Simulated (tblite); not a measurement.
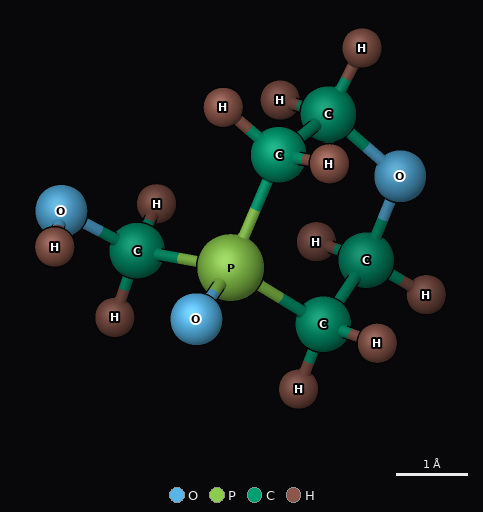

Starting structure of C5H11O3P. The picture is a ball-and-stick view, seen from a free direction.

Method: tblite, GFN2-xTB geometry optimisation, gas phase.

```xyz
20

O     1.9629    0.8203    1.4165
P     0.8600    0.3488    0.4862
C     1.5521   -0.3712   -0.9905
O     2.5138   -1.3228   -0.5996
C    -0.2021   -0.8802    1.2465
C    -1.4347   -1.1214    0.3816
O    -2.1479    0.1002    0.1730
C    -1.4814    1.0280   -0.6819
C    -0.2704    1.6188    0.0023
H     0.7919   -0.8682   -1.6092
H     2.0410    0.3927   -1.5987
H     3.0591   -0.8972    0.0966
H    -0.5172   -0.4940    2.2274
H     0.3472   -1.8144    1.3993
H    -1.1795   -1.5597   -0.5801
H    -2.1049   -1.8124    0.9122
H    -2.2014    1.8208   -0.9204
H    -1.2222    0.5225   -1.6258
H    -0.5967    2.1550    0.9108
H     0.2253    2.3450   -0.6492
```

> Where does the relaxation end?

The largest move after the best rigid fit is that of H10, 0.17 Å. By element the largest moves are H 0.17 Å, C 0.11 Å, O 0.10 Å, P 0.04 Å. Near-neighbour distances that change, for instance: P2–C3 1.783 → 1.859 Å, P2–C9 1.768 → 1.837 Å, O1–P2 1.518 → 1.470 Å, P2–C5 1.793 → 1.835 Å. Bond angles that change, for instance: O4–C3–H11 108.8° → 111.7°, C5–C6–O7 110.5° → 113.2°, P2–C9–H19 108.2° → 105.7°. After 52 geometry steps the energy has fallen by 0.266 eV.

Step by step:

```
step  E − E(0), eV
   0        0.0000
   1       -0.1255
   2       -0.1959
   3       -0.2101
   4       -0.2316
   5       -0.2372
   6       -0.2463
   7       -0.2494
   8       -0.2518
   9       -0.2535
  10       -0.2550
  12       -0.2566
  14       -0.2575
  17       -0.2587
  19       -0.2595
  21       -0.2605
  23       -0.2614
  25       -0.2623
  28       -0.2631
  30       -0.2634
  32       -0.2636
  34       -0.2639
  37       -0.2643
  39       -0.2648
  41       -0.2651
  43       -0.2652
  45       -0.2654
  48       -0.2655
  50       -0.2655
  52       -0.2655
```

The structure at the end:

```xyz
20

O     1.9463    0.8155    1.4183
P     0.8904    0.3555    0.5048
C     1.6560   -0.4010   -1.0109
O     2.6114   -1.3173   -0.5614
C    -0.2205   -0.9143    1.2260
C    -1.4935   -1.0851    0.3987
O    -2.1960    0.1195    0.2076
C    -1.5509    1.0301   -0.6472
C    -0.2990    1.6506   -0.0269
H     0.9454   -0.9480   -1.6308
H     2.1130    0.4018   -1.6113
H     3.1255   -0.8827    0.1354
H    -0.4597   -0.5648    2.2342
H     0.3237   -1.8577    1.3078
H    -1.2493   -1.5350   -0.5760
H    -2.1928   -1.7455    0.9199
H    -2.2921    1.8084   -0.8511
H    -1.2904    0.5368   -1.5967
H    -0.5574    2.2053    0.8789
H     0.1848    2.3388   -0.7225
```

The end point in the same view:

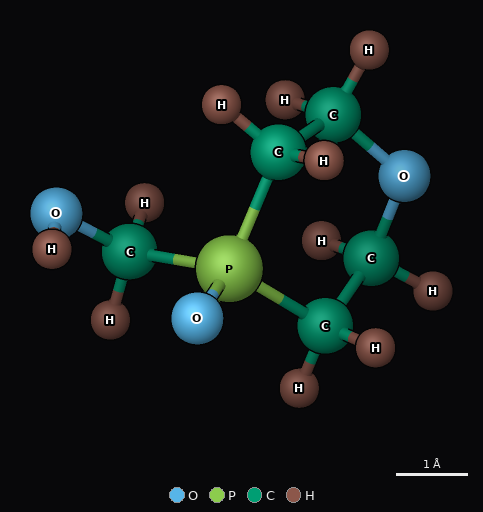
